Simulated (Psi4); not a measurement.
Energy and gradient calculation of C2H3B (charge −1) (part 2 of 2)

C2H3B, charge −1, multiplicity 2, SMILES [BH2-]C#C; M06-2X/def2-TZVP, UKS (Psi4 1.11). The geometry comes from this level: GFN2-xTB.

Geometry of the input (Å):
```
B  -0.7919  0.4909  -0.5629
C  0.2789  -0.1709  0.1849
C  1.3176  -0.7059  0.6219
H  -1.6261  -0.1432  -1.1863
H  -0.9297  1.7018  -0.5519
H  1.7512  -1.1727  1.4942
```

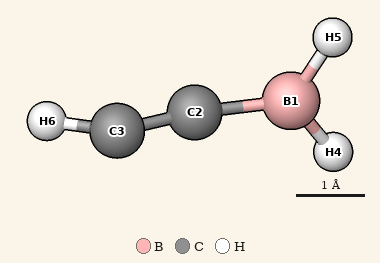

*The input geometry (ball-and-stick view, seen at a tilt; atoms are numbered from 1 in the order of the input).*

**The program's output, continued**
```
Properties will be evaluated at   0.000000,   0.000000,   0.000000 [a0]

Properties computed using the SCF density matrix

 Multipole Moments:

 ------------------------------------------------------------------------------------
     Multipole            Electronic (a.u.)      Nuclear  (a.u.)        Total (a.u.)
 ------------------------------------------------------------------------------------

 L = 1.  Multiply by 2.5417464519 to convert [e a0] to [Debye]
 Dipole X            :          1.0191664           -0.4696363            0.5495301
 Dipole Y            :         -0.5466509            0.1248444           -0.4218064
 Dipole Z            :          0.4713681            0.1497082            0.6210763
 Magnitude           :                                                    0.9303977

 ------------------------------------------------------------------------------------

	total time  =         41 seconds =       0.68 minutes

         ------------------------------------------------------------
                                   SCF GRAD
         ------------------------------------------------------------

  ==> Geometry <==

    Molecular point group: c1
    Full point group: C1

    Geometry (in Angstrom), charge = -1, multiplicity = 2:

       Center              X                  Y                   Z               Mass
    ------------   -----------------  -----------------  -----------------  -----------------
         B           -1.045113041167     0.615201741164    -0.648042390468    11.009305360000
         C            0.025736958833    -0.046588258836     0.099757609532    12.000000000000
         C            1.064456958833    -0.581568258836     0.536737609532    12.000000000000
         H           -1.879233041167    -0.018848258836    -1.271482390468     1.007825032230
         H           -1.182893041167     1.826181741164    -0.637072390468     1.007825032230
         H            1.498006958833    -1.048338258836     1.409017609532     1.007825032230

  Nuclear repulsion =   46.447729646000546

  ==> Basis Set <==

  Basis Set: DEF2-TZVP
    Blend: DEF2-TZVP
    Number of shells: 45
    Number of basis functions: 111
    Number of Cartesian functions: 126
    Spherical Harmonics?: true
    Max angular momentum: 3

  ==> DirectJKGrad: Integral-Direct SCF Gradients <==

    Gradient:                    1
    J tasked:                  Yes
    K tasked:                  Yes
    wK tasked:                  No
    Integrals threads:           1
    Schwarz Cutoff:          1E-12

  ==> DFT Potential <==

   => LibXC <=

    Version 7.1.2

   => Composite Functional: M06-2X <=

    Deriv               =              1
    GGA                 =           TRUE
    Meta                =           TRUE

    Exchange Hybrid     =           TRUE
    MP2 Hybrid          =          FALSE

   => Exchange Functionals <=

    1.0000   XC_HYB_MGGA_X_M06_2X

   => Exact (HF) Exchange <=

    0.5400               HF

   => Correlation Functionals <=

    1.0000   XC_MGGA_C_M06_2X

   => LibXC Density Thresholds  <==

    XC_MGGA_C_M06_2X:  1.00E-12
    XC_HYB_MGGA_X_M06_2X:  1.00E-15

   => Molecular Quadrature <=

    Radial Scheme          =       TREUTLER
    Pruning Scheme         =           NONE
    Nuclear Scheme         =       TREUTLER

    Blocking Scheme        =         OCTREE
    BS radius alpha        =              1
    Pruning alpha          =              1
    Radial Points          =             99
    Spherical Points       =            590
    Total Points           =         337165
    Total Blocks           =           2454
    Max Points             =            256
    Max Functions          =            110
    Weights Tolerance      =       1.00E-15

  -Total Gradient:
     Atom            X                  Y                   Z
    ------   -----------------  -----------------  -----------------
       1        0.022203260835    -0.011161867125     0.009110119655
       2       -0.019665998261     0.006804486834     0.000225254099
       3        0.004790815457     0.001995695922    -0.009679504859
       4       -0.004326630413    -0.001256096968    -0.002688046936
       5       -0.002040055024     0.004696327469    -0.000704317280
       6       -0.000970582906    -0.001076824051     0.003742739223

	total time  =          7 seconds =       0.12 minutes

Properties will be evaluated at   0.000000,   0.000000,   0.000000 [a0]
OEProp: No title given, name of density matrix used for the following properties is 'SCF alpha density'

 Multipole Moments:

 ------------------------------------------------------------------------------------
     Multipole            Electronic (a.u.)      Nuclear  (a.u.)        Total (a.u.)
 ------------------------------------------------------------------------------------

 L = 1.  Multiply by 2.5417464519 to convert [e a0] to [Debye]
 Dipole X            :          1.0191664           -0.4696363            0.5495301
 Dipole Y            :         -0.5466509            0.1248444           -0.4218064
 Dipole Z            :          0.4713681            0.1497082            0.6210763
 Magnitude           :                                                    0.9303977

 ------------------------------------------------------------------------------------

  Mayer Bond Indices:

  Total Bond Index:
  Irrep: 1 Size: 6 x 6

                 1                   2                   3                   4                   5

    1     0.00000000000000     1.39551899793834     0.15655633805274     0.96971092797373     0.96904644598330
    2     1.39551899793834     0.00000000000000     2.72500509569351    -0.01483007689122    -0.01421324550475
    3     0.15655633805274     2.72500509569351     0.00000000000000     0.01761291472330     0.01772663894079
    4     0.96971092797373    -0.01483007689122     0.01761291472330     0.00000000000000    -0.02323641645855
    5     0.96904644598330    -0.01421324550475     0.01772663894079    -0.02323641645855     0.00000000000000
    6     0.01835033548949    -0.01011710208607     0.94775670341672     0.00034219015746     0.00032635752986

                 6

    1     0.01835033548949
    2    -0.01011710208607
    3     0.94775670341672
    4     0.00034219015746
    5     0.00032635752986
    6     0.00000000000000

  Alpha Contribution:
  Irrep: 1 Size: 6 x 6

                 1                   2                   3                   4                   5

    1     0.00000000000000     0.84945927598466     0.08754744071598     0.48215994765488     0.48192931435116
    2     0.84945927598466     0.00000000000000     1.26590239437974    -0.00257469203921    -0.00235649416413
    3     0.08754744071598     1.26590239437974     0.00000000000000     0.00948236301481     0.00953107607704
    4     0.48215994765488    -0.00257469203921     0.00948236301481     0.00000000000000    -0.01099583520709
    5     0.48192931435116    -0.00235649416413     0.00953107607704    -0.01099583520709     0.00000000000000
    6     0.01569418649463    -0.02601097335518     0.47550992743826     0.00021056882230     0.00020387761428

                 6

    1     0.01569418649463
    2    -0.02601097335518
    3     0.47550992743826
    4     0.00021056882230
    5     0.00020387761428
    6     0.00000000000000

  Beta Contribution:
  Irrep: 1 Size: 6 x 6

                 1                   2                   3                   4                   5

    1     0.00000000000000     0.54605972195368     0.06900889733676     0.48755098031885     0.48711713163215
    2     0.54605972195368     0.00000000000000     1.45910270131376    -0.01225538485201    -0.01185675134062
    3     0.06900889733676     1.45910270131376     0.00000000000000     0.00813055170849     0.00819556286375
    4     0.48755098031885    -0.01225538485201     0.00813055170849     0.00000000000000    -0.01224058125146
    5     0.48711713163215    -0.01185675134062     0.00819556286375    -0.01224058125146     0.00000000000000
    6     0.00265614899486     0.01589387126912     0.47224677597847     0.00013162133516     0.00012247991558

                 6

    1     0.00265614899486
    2     0.01589387126912
    3     0.47224677597847
    4     0.00013162133516
    5     0.00012247991558
    6     0.00000000000000

  Atomic Valences:

 #  #
 Irrep: 1
      1:    3.509183045437602
      2:    4.081363669149808
      3:    3.864657690827067
      4:    0.949599539504721
      5:    0.949649780490651
      6:    0.956658484507467

  Wiberg Bond Indices using Orthogonal Lowdin Orbitals:

  Total Bond Index:
  Irrep: 1 Size: 6 x 6

                 1                   2                   3                   4                   5

    1     0.00000000000000     1.68503448604119     0.48777453613075     0.91412392510362     0.91406883628179
    2     1.68503448604119     0.00000000000000     2.73485485200266     0.09305636671137     0.09309994902864
    3     0.48777453613075     2.73485485200266     0.00000000000000     0.01823427848620     0.01826204965174
    4     0.91412392510362     0.09305636671137     0.01823427848620     0.00000000000000     0.02070006545225
    5     0.91406883628179     0.09309994902864     0.01826204965174     0.02070006545225     0.00000000000000
    6     0.02492555123651     0.12715704210872     0.92395170003997     0.00074546536415     0.00075445870064

                 6

    1     0.02492555123651
    2     0.12715704210872
    3     0.92395170003997
    4     0.00074546536415
    5     0.00075445870064
    6     0.00000000000000

  Alpha Contribution:
  Irrep: 1 Size: 6 x 6

                 1                   2                   3                   4                   5

    1     0.00000000000000     0.97878733314797     0.25494286700469     0.45894697144885     0.45892149250440
    2     0.97878733314797     0.00000000000000     1.33268359610909     0.04936212882434     0.04938440488593
    3     0.25494286700469     1.33268359610909     0.00000000000000     0.00998136696104     0.00999545830397
    4     0.45894697144885     0.04936212882434     0.00998136696104     0.00000000000000     0.01058088658746
    5     0.45892149250440     0.04938440488593     0.00999545830397     0.01058088658746     0.00000000000000
    6     0.01731588441670     0.06339603992321     0.46832843763903     0.00044862035557     0.00045253085587

                 6

    1     0.01731588441670
    2     0.06339603992321
    3     0.46832843763903
    4     0.00044862035557
    5     0.00045253085587
    6     0.00000000000000

  Beta Contribution:
  Irrep: 1 Size: 6 x 6

                 1                   2                   3                   4                   5

    1     0.00000000000000     0.70624715289321     0.23283166912605     0.45517695365477     0.45514734377739
    2     0.70624715289321     0.00000000000000     1.40217125589356     0.04369423788703     0.04371554414271
    3     0.23283166912605     1.40217125589356     0.00000000000000     0.00825291152517     0.00826659134776
    4     0.45517695365477     0.04369423788703     0.00825291152517     0.00000000000000     0.01011917886478
    5     0.45514734377739     0.04371554414271     0.00826659134776     0.01011917886478     0.00000000000000
    6     0.00760966681981     0.06376100218550     0.45562326240093     0.00029684500857     0.00030192784477

                 6

    1     0.00760966681981
    2     0.06376100218550
    3     0.45562326240093
    4     0.00029684500857
    5     0.00030192784477
    6     0.00000000000000

  Atomic Valences:

 #  #
 Irrep: 1
      1:    4.025927334793845
      2:    4.733202695892579
      3:    4.183077416311313
      4:    1.046860101117587
      5:    1.046885359115054
      6:    1.077534217449976

    Psi4 run time: 0:00:48.20
```

**Summary**

```csv
quantity,value
outcome,converged
total energy,−102.777934 hartree
basis functions,111
largest force,1.361 eV/Å
⟨S²⟩,0.766
hardware,"1 thread of Intel Xeon (Granite Rapids), 64 GiB of memory available, shared host"
wall time,49 s
peak memory,0.63 GiB
```

**Remarks**

Also noted for this run: unbound anion.
